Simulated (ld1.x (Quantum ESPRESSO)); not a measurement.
**Changing the settings of a PAW potential for La**

One potential is built and tested. Then one design choice at a time is changed, to learn what it costs or gains.

Method: ld1.x (Quantum ESPRESSO) 7.5, LDA (PZ), scalar-relativistic.

1 further run of the same task is left out (it didn't finish).

## 1. Settings

The settings as typed:

- element: lanthanum (La, Z = 57)
- type: PAW
- frozen core: [Kr] 4d10
- valence charge: 11
- reference configuration: 4f0 5s2 5p6 5d1 6s1.75 6p0.25
- partial waves: 5s (bound): rcut 3.05, rcutus 3.30 bohr; 6s (bound): rcut 3.05, rcutus 3.30 bohr; 5p (bound): rcut 2.40, rcutus 3.20 bohr; 6p (bound): rcut 2.40, rcutus 3.20 bohr; 5d (bound): rcut 2.25, rcutus 2.90 bohr; 5d channel at 0.15 Ry: rcut 2.25, rcutus 2.90 bohr; 4f (bound, empty): rcut 1.60, rcutus 2.00 bohr; 4f channel at 1.95 Ry: rcut 1.60, rcutus 2.00 bohr
- local potential: all-electron potential smoothed inside 2.45 bohr (lloc = -1)
- core correction: Bessel-smoothed model core, default radius (core density twice the valence density)
- augmentation charge: GAUSS, radius 1.65 bohr

The nodes and maxima of the atom's own shells, from an earlier all-electron run, set the scale for the radii.

All-electron outer shells of the reference configuration (LDA (PZ), scalar-relativistic, ld1.x):

```tsv
shell	level (eV)	outermost node (bohr)	outermost maximum (bohr)
4p	-199.89	0.34	0.63
4d	-104.12	0.32	0.68
5s	-39.35	0.77	1.41
5p	-22.76	0.83	1.58
4f	-4.87	–	0.75
6s	-3.99	1.86	3.74
5d	-3.44	0.95	2.24
6p	-1.56	2.20	4.93
```

## 2. Generation of the first potential

Contents of La.in:

```
 &input
   title='La', zed=57., rel=1, dft='PZ', iswitch=3,
   config='[Xe] 4f0 5d1 6s1.75 6p0.25',
   nld=4, rlderiv=3.60, eminld=-5.0, emaxld=5.0, deld=0.02
 /
 &inputp
   pseudotype=3, lpaw=.true., tm=.true., lloc=-1, rcloc=2.45,
   nlcc=.true., new_core_ps=.true.,
   which_augfun='GAUSS', rmatch_augfun=1.65,
   file_pseudopw='La.UPF', file_wfcaegen='ae.wfc', file_wfcncgen='nc.wfc', file_beta='beta', file_chi='chi', file_wfcusgen='us.wfc'
 /
8
5S  1  0   2.00   0.00  3.05  3.30  0.0
6S  2  0   1.75   0.00  3.05  3.30  0.0
5P  2  1   6.00   0.00  2.40  3.20  0.0
6P  3  1   0.25   0.00  2.40  3.20  0.0
5D  3  2   1.00   0.00  2.25  2.90  0.0
5D  3  2   0.00   0.15  2.25  2.90  0.0
4F  4  3   0.00   0.00  1.60  2.00  0.0
4F  4  3   0.00   1.95  1.60  2.00  0.0
 &test
   configts(1)='4f0 5s2 5p6 5d1 6s1.75 6p0.25'
 /
```

Launch:

```
$ ld1.x < La.in > La.out
```

The output, La.out (without the banner and most projector matrices):

```text
     Program LD1 v.7.5
     --------------------------- All-electron run ----------------------------

     La
     scalar relativistic calculation

     atomic number is 57.00
     dft =PZ   lsd =0 sic =0 latt =0  beta=0.20 tr2=1.0E-14
     Exchange-correlation= PZ
                           (   1   1   0   0   0   0   0)
     mesh =1253 r(mesh) = 100.17801 a.u. xmin = -7.00 dx = 0.01250
     1 Ry =  13.60569312 eV, c = 137.03599908

     n l     nl                  e(Ry)          e(Ha)          e(eV)
     1 0     1S 1( 2.00)     -2845.3157     -1422.6579    -38712.4924
     2 0     2S 1( 2.00)      -453.0450      -226.5225     -6163.9906
     2 1     2P 1( 6.00)      -406.2535      -203.1268     -5527.3606
     3 0     3S 1( 2.00)       -96.8848       -48.4424     -1318.1853
     3 1     3P 1( 6.00)       -81.9418       -40.9709     -1114.8749
     4 0     4S 1( 2.00)       -19.5559        -9.7779      -266.0710
     4 1     4P 1( 6.00)       -14.6920        -7.3460      -199.8945
     3 2     3D 1(10.00)       -60.4148       -30.2074      -821.9855
     5 0     5S 1( 2.00)        -2.8923        -1.4461       -39.3511
     5 1     5P 1( 6.00)        -1.6725        -0.8363       -22.7561
     4 2     4D 1(10.00)        -7.6525        -3.8262      -104.1173
     4 3     4F 1( 0.00)        -0.3577        -0.1789        -4.8672
     5 2     5D 1( 1.00)        -0.2527        -0.1264        -3.4383
     6 0     6S 1( 1.75)        -0.2929        -0.1464        -3.9851
     6 1     6P 1( 0.25)        -0.1144        -0.0572        -1.5569

     final scf error:  3.9E-15 reached in  33 iterations

     Etot =  -16973.702933 Ry,   -8486.851466 Ha, -230938.993261 eV

     Ekin =   17950.554296 Ry,    8975.277148 Ha,  244229.733133 eV
     Encl =  -41088.934633 Ry,  -20544.467317 Ha, -559043.435371 eV
     Eh   =    6557.939787 Ry,    3278.969894 Ha,   89225.316264 eV
     Exc  =    -393.262382 Ry,    -196.631191 Ha,   -5350.607287 eV

     normalization and overlap integrals

     s(1S/1S) =  1.000000  <r> =   0.0251  <r2> =    0.0009  r(max) =   0.0161
     s(2S/2S) =  1.000000  <r> =   0.1075  <r2> =    0.0136  r(max) =   0.0914
     s(2P/2P) =  1.000000  <r> =   0.0943  <r2> =    0.0108  r(max) =   0.0729
     s(3S/3S) =  1.000000  <r> =   0.2856  <r2> =    0.0932  r(max) =   0.2610
     s(3P/3P) =  1.000000  <r> =   0.2835  <r2> =    0.0932  r(max) =   0.2546
     s(4S/4S) =  1.000000  <r> =   0.6546  <r2> =    0.4835  r(max) =   0.6108
     s(4P/4P) =  1.000000  <r> =   0.6936  <r2> =    0.5470  r(max) =   0.6341
     s(3D/3D) =  1.000000  <r> =   0.2601  <r2> =    0.0798  r(max) =   0.2111
     s(5S/5S) =  1.000000  <r> =   1.5536  <r2> =    2.7129  r(max) =   1.4112
     s(5P/5P) =  1.000000  <r> =   1.8032  <r2> =    3.6875  r(max) =   1.5792
     s(4D/4D) =  1.000000  <r> =   0.7681  <r2> =    0.6844  r(max) =   0.6750
     s(4F/4F) =  1.000000  <r> =   1.1749  <r2> =    1.8514  r(max) =   0.7460
     s(5D/5D) =  1.000000  <r> =   2.9728  <r2> =   10.6170  r(max) =   2.2411
     s(6S/6S) =  1.000000  <r> =   4.3540  <r2> =   21.4516  r(max) =   3.7414
     s(6P/6P) =  1.000000  <r> =   5.8719  <r2> =   39.3847  r(max) =   4.9256

     ------------------------ End of All-electron run ------------------------

     --------------------- Generating PAW atomic setup --------------------

      Generating local potential from pseudized AE potential:
      Matching radius rcloc =   2.4500

      Local pseudo, rcloc= 2.477 Estimated cut-off energy=     4.06 Ry

      Computing core charge for nlcc:

       r > 1.14 : true rho core
      Core charge pseudized with two Bessel functions
      Integrated core pseudo-charge :  21.01
      Wfc-us  5S rcutus= 3.261  Estimated cut-off energy=     5.56 Ry
      Wfc-us  6S rcutus= 3.261  Estimated cut-off energy=    11.33 Ry
      Wfc-us  5P rcutus= 3.180  Estimated cut-off energy=     8.64 Ry
      Wfc-us  6P rcutus= 3.180  Estimated cut-off energy=    16.20 Ry
      Wfc-us  5D rcutus= 2.878  Estimated cut-off energy=    13.76 Ry
      Wfc-us  5D rcutus= 2.878  Estimated cut-off energy=    15.18 Ry
      Wfc-us  4F rcutus= 1.978  Estimated cut-off energy=    40.79 Ry
      Wfc-us  4F rcutus= 1.978  Estimated cut-off energy=    36.19 Ry

     Required augmentation: GAUSS   radius:    1.650000
     Message from routine us2paw:
     GAUSS augmentation functions are ususally harder than BESSEL; use BESSEL instead unless you have discontinuity in local potential

     Estimated PAW energy = -444.894206 Ryd

     The PAW screened D coefficients
     0.07943     2.67855     0.00000     0.00000     0.00000     0.00000
     0.00000     0.00000
     2.67855     3.07002     0.00000     0.00000     0.00000     0.00000
     0.00000     0.00000
     0.00000     0.00000    -0.35876     0.72818     0.00000     0.00000
     0.00000     0.00000
     0.00000     0.00000     0.72818     0.49834     0.00000     0.00000
     0.00000     0.00000
     0.00000     0.00000     0.00000     0.00000     0.07633     0.05984
     0.00000     0.00000
     0.00000     0.00000     0.00000     0.00000     0.05984     0.04931
     0.00000     0.00000
     0.00000     0.00000     0.00000     0.00000     0.00000     0.00000
    -1.45902     0.16669
     0.00000     0.00000     0.00000     0.00000     0.00000     0.00000
     0.16669     0.44112

     The PAW descreened D coefficients (US)
     2.85339    -0.72874     0.00000     0.00000     0.00000     0.00000
     0.00000     0.00000
    -0.72874    -1.90776     0.00000     0.00000     0.00000     0.00000
     0.00000     0.00000
     0.00000     0.00000     2.55708    -0.98982     0.00000     0.00000
     0.00000     0.00000
     0.00000     0.00000    -0.98982    -1.73425     0.00000     0.00000
     0.00000     0.00000
     0.00000     0.00000     0.00000     0.00000     0.29281     0.26158
     0.00000     0.00000
     0.00000     0.00000     0.00000     0.00000     0.26158     0.22913
     0.00000     0.00000
     0.00000     0.00000     0.00000     0.00000     0.00000     0.00000
     4.27705     3.18558
     0.00000     0.00000     0.00000     0.00000     0.00000     0.00000
     3.18558     1.93982

     ------------------- End of pseudopotential generation -------------------

     [... the all-electron block is printed once more ...]


     Computing logarithmic derivative in   3.58127
     Computing logarithmic derivative in   3.58127
     Computing the partial wave expansion
     R is outside the sphere for l=    0 j= 0.00
     R is outside the sphere for l=    0 j= 0.00
     R is outside the sphere for l=    1 j= 0.00
     R is outside the sphere for l=    1 j= 0.00
     R is outside the sphere for l=    2 j= 0.00
     R is outside the sphere for l=    2 j= 0.00
     R is outside the sphere for l=    3 j= 0.00
     R is outside the sphere for l=    3 j= 0.00

     ---------------------- Testing the pseudopotential ----------------------

     La
     scalar relativistic calculation

     atomic number is 57.00   valence charge is 11.00
     dft = SLA  PZ   NOGX NOGC   lsd =0 sic =0 latt =0  beta=0.20 tr2=1.0E-14
     mesh =1253 r(mesh) = 100.17801 xmin = -7.00 dx = 0.01250

     n l     nl             e AE (Ry)        e PS (Ry)    De AE-PS (Ry)
     4 3     4F   1( 0.00)       -0.35774       -0.35771       -0.00002
     1 0     5S   1( 2.00)       -2.89225       -2.89223       -0.00002
     2 1     5P   1( 6.00)       -1.67254       -1.67252       -0.00002
     3 2     5D   1( 1.00)       -0.25271       -0.25271       -0.00001
     2 0     6S   1( 1.75)       -0.29290       -0.29289       -0.00000
     3 1     6P   1( 0.25)       -0.11443       -0.11443       -0.00000

     eps = 9.8E-15  iter =  8

     Etot =  -16973.702933 Ry,   -8486.851466 Ha, -230938.993261 eV
     Etotps =  -444.894203 Ry,    -222.447101 Ha,   -6053.093997 eV

     Ekin =     109.160578 Ry,      54.580289 Ha,    1485.205329 eV
     Encl =    -209.940676 Ry,    -104.970338 Ha,   -2856.388410 eV
     Ehrt =      49.148317 Ry,      24.574158 Ha,     668.696912 eV
     Ecxc =    -393.262422 Ry,    -196.631211 Ha,   -5350.607828 eV
     (Ecc =     -56.040954 Ry,     -28.020477 Ha,    -762.476023 eV)

     ---------------------- End of pseudopotential test ----------------------
```

It took 2.3 s on 1 thread, shared host. (Generation and the later configuration tests together.)

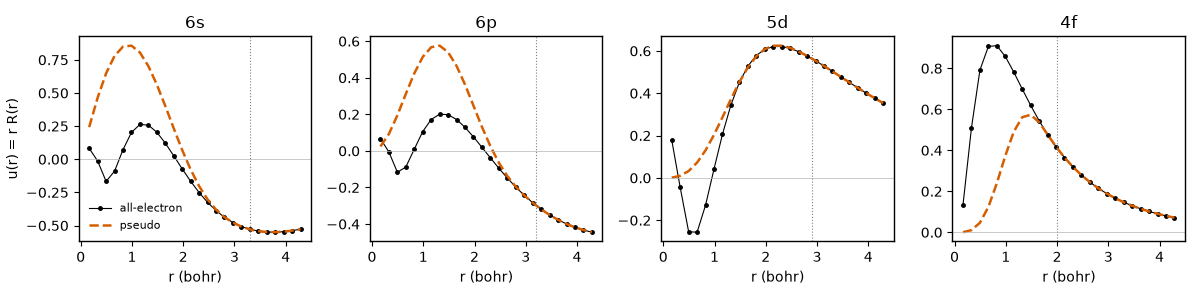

All-electron and pseudo partial waves (6s, 6p, 5d, 4f), with the matching radii dotted. The curves join 26 sampled radii, too few to resolve the innermost nodes.

## 3. Configuration tests

Contents of La.test.in:

```
 &input
   title='La', zed=57., rel=1, dft='PZ', iswitch=2,
   config='[Xe] 4f0 5d1 6s1.75 6p0.25'
 /
 &test
   file_pseudo='La.UPF', nconf=10,
   configts(1)='4f0 5s2 5p6 5d1 6s1.75 6p0.25',
   configts(2)='4f0 5s2 5p6 5d1 6s2 6p0',
   configts(3)='4f0 5s2 5p6 5d1 6s1 6p0',
   configts(4)='4f0 5s2 5p6 5d1 6s0 6p0',
   configts(5)='4f0 5s2 5p6 5d0 6s2 6p0',
   configts(6)='4f0 5s1 5p6 5d1 6s2 6p0',
   configts(7)='4f0 5s2 5p6 5d2 6s1 6p0',
   configts(8)='4f0 5s2 5p6 5d1 6s0 6p2',
   configts(9)='4f0 5s2 5p6 5d1 6s1.75 6p0.25', lsdts(9)=1,
   configts(10)='4f0 5s2 5p6 5d1 6s2 6p0', lsdts(10)=1
 /
```

Launch:

```
$ ld1.x < La.test.in > La.test.out
```

La.test.out, the pseudopotential blocks:

```text
     ---------------------- Testing the pseudopotential ----------------------

     La
     scalar relativistic calculation

     atomic number is 57.00   valence charge is 11.00
     dft =SLA  PZ   NOGX NOGC   lsd =0 sic =0 latt =0  beta=0.20 tr2=1.0E-14
     mesh =1253 r(mesh) = 100.17801 xmin = -7.00 dx = 0.01250

     n l     nl             e AE (Ry)        e PS (Ry)    De AE-PS (Ry)
     4 3     4F   1( 0.00)       -0.35774       -0.35771       -0.00002
     1 0     5S   1( 2.00)       -2.89225       -2.89223       -0.00002
     2 1     5P   1( 6.00)       -1.67254       -1.67252       -0.00002
     3 2     5D   1( 1.00)       -0.25271       -0.25271       -0.00001
     2 0     6S   1( 1.75)       -0.29290       -0.29289       -0.00000
     3 1     6P   1( 0.25)       -0.11443       -0.11443       -0.00000

     eps = 9.9E-15  iter =  8

     Etot =  -16973.702933 Ry,   -8486.851466 Ha, -230938.993260 eV
     Etotps =  -444.894203 Ry,    -222.447101 Ha,   -6053.093997 eV

     Ekin =     109.160578 Ry,      54.580289 Ha,    1485.205330 eV
     Encl =    -209.940676 Ry,    -104.970338 Ha,   -2856.388411 eV
     Ehrt =      49.148317 Ry,      24.574158 Ha,     668.696912 eV
     Ecxc =    -393.262422 Ry,    -196.631211 Ha,   -5350.607828 eV
     (Ecc =     -56.040954 Ry,     -28.020477 Ha,    -762.476023 eV)

     ---------------------- End of pseudopotential test ----------------------

     ---------------------- Testing the pseudopotential ----------------------

     La
     [...]
     n l     nl             e AE (Ry)        e PS (Ry)    De AE-PS (Ry)
     4 3     4F   1( 0.00)       -0.33673       -0.33920        0.00247
     1 0     5S   1( 2.00)       -2.87124       -2.87271        0.00147
     2 1     5P   1( 6.00)       -1.65189       -1.65297        0.00109
     3 2     5D   1( 1.00)       -0.23578       -0.23605        0.00028
     2 0     6S   1( 2.00)       -0.28060       -0.28047       -0.00013
     3 1     6P   1( 0.00)       -0.10394       -0.10373       -0.00021

     eps = 6.7E-15  iter = 16

     Etot =  -16973.747311 Ry,   -8486.873655 Ha, -230939.597060 eV
     Etotps =  -444.938591 Ry,    -222.469295 Ha,   -6053.697927 eV
     dEtot_ae =      -0.044378 Ry
     dEtot_ps =      -0.044388 Ry,   Delta E=       0.000010 Ry

     [...]
     ---------------------- End of pseudopotential test ----------------------

     ---------------------- Testing the pseudopotential ----------------------

     La
     [...]
     n l     nl             e AE (Ry)        e PS (Ry)    De AE-PS (Ry)
     4 3     4F   1( 0.00)       -0.77042       -0.78419        0.01378  !
     1 0     5S   1( 2.00)       -3.30435       -3.31194        0.00759  !
     2 1     5P   1( 6.00)       -2.08287       -2.08835        0.00548  !
     3 2     5D   1( 1.00)       -0.63874       -0.64018        0.00144
     2 0     6S   1( 1.00)       -0.63234       -0.63170       -0.00063
     3 1     6P   1( 0.00)       -0.40842       -0.40661       -0.00181

     eps = 5.1E-15  iter = 14

     Etot =  -16973.294344 Ry,   -8486.647172 Ha, -230933.434124 eV
     Etotps =  -444.486021 Ry,    -222.243010 Ha,   -6047.540399 eV
     dEtot_ae =       0.408589 Ry
     dEtot_ps =       0.408182 Ry,   Delta E=       0.000407 Ry

     [...]
     ---------------------- End of pseudopotential test ----------------------

     ---------------------- Testing the pseudopotential ----------------------

     La
     [...]
     n l     nl             e AE (Ry)        e PS (Ry)    De AE-PS (Ry)
     4 3     4F   1( 0.00)       -1.27271       -1.27794        0.00523  !
     1 0     5S   1( 2.00)       -3.80471       -3.80717        0.00246
     2 1     5P   1( 6.00)       -2.57831       -2.57989        0.00158
     3 2     5D   1( 1.00)       -1.09270       -1.09313        0.00044
     2 0     6S   1( 0.00)       -1.00601       -1.00768        0.00167
     3 1     6P   1( 0.00)       -0.73148       -0.73196        0.00048

     eps = 8.7E-15  iter = 19

     Etot =  -16972.474675 Ry,   -8486.237338 Ha, -230922.281970 eV
     Etotps =  -443.666168 Ry,    -221.833084 Ha,   -6036.385731 eV
     dEtot_ae =       1.228257 Ry
     dEtot_ps =       1.228035 Ry,   Delta E=       0.000222 Ry

     [...]
     ---------------------- End of pseudopotential test ----------------------
```

6 tests gave no usable energy difference (4f0 5s2 5p6 5d0 6s2 6p0; 4f0 5s1 5p6 5d1 6s2 6p0; 4f0 5s2 5p6 5d2 6s1 6p0; 4f0 5s2 5p6 5d1 6s0 6p2); the test run stopped with "negative rho".

The tests as a table, with energies relative to 4f0 5s2 5p6 5d1 6s1.75 6p0.25.

| valence configuration | charge | ΔE all-electron (eV) | error AE − PS (meV) |
| --- | --- | --- | --- |
| 4f0 5s2 5p6 5d1 6s2 6p0 | 0 | -0.604 | +0.1 |
| 4f0 5s2 5p6 5d1 6s1 6p0 | +1 | 5.559 | +5.5 |
| 4f0 5s2 5p6 5d1 6s0 6p0 | +2 | 16.711 | +3.0 |

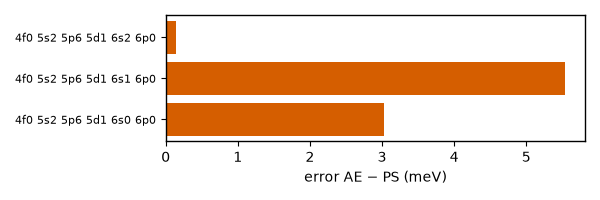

Error of the potential in each test configuration.

## 4. Logarithmic derivatives

Taken from the files of the generation run. The phase is arctan(r·u′/u) with u = r·R, unwrapped, with energies in Ry. A pole is an energy at which the radial function vanishes at the test radius. The pseudo phase is shifted by a multiple of π to meet the all-electron one at the reference energy. Levels narrower than the energy grid can be missing from the poles. Left out: p, where the overlap operator is not positive , so their phases aren't trusted. The last column is the largest difference on the grid between −1 and +1 Ry.

| channel | radius (bohr) | reference (Ry) | poles AE | poles PS | window around the reference with phases within 0.05 rad (Ry) | largest difference near zero (rad) |
| --- | --- | --- | --- | --- | --- | --- |
| s | 3.58 | -0.29 | -2.87, 1.31 | -2.87, 1.35 | below 2.8 | 0.005 |
| d | 3.58 | -0.25 | 0.16, 3.84 | 0.16, 3.46 | below 1.6 | 0.001 |
| f | 3.58 | -0.36 | -0.33, 2.21 | -0.33, 2.21 | below 3.6 | 0.006 |

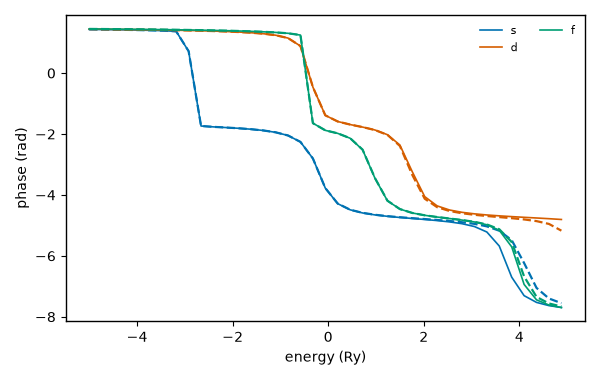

Phases by channel: all-electron solid, pseudo dashed.

## 5. Plane-wave convergence, by spherical Bessel functions

A separate test, outside the generator: the pseudo-atom's Hamiltonian at the reference potential is diagonalised in spherical Bessel functions j_l(qr) that vanish at 20 bohr, with q² up to the cutoff.

No cutoffs are read. The overlap operator is not positive in p (lowest eigenvalue -0.256), so the test is not defined there. The ghost test is not conclusive.

[end of part 1 of 2]
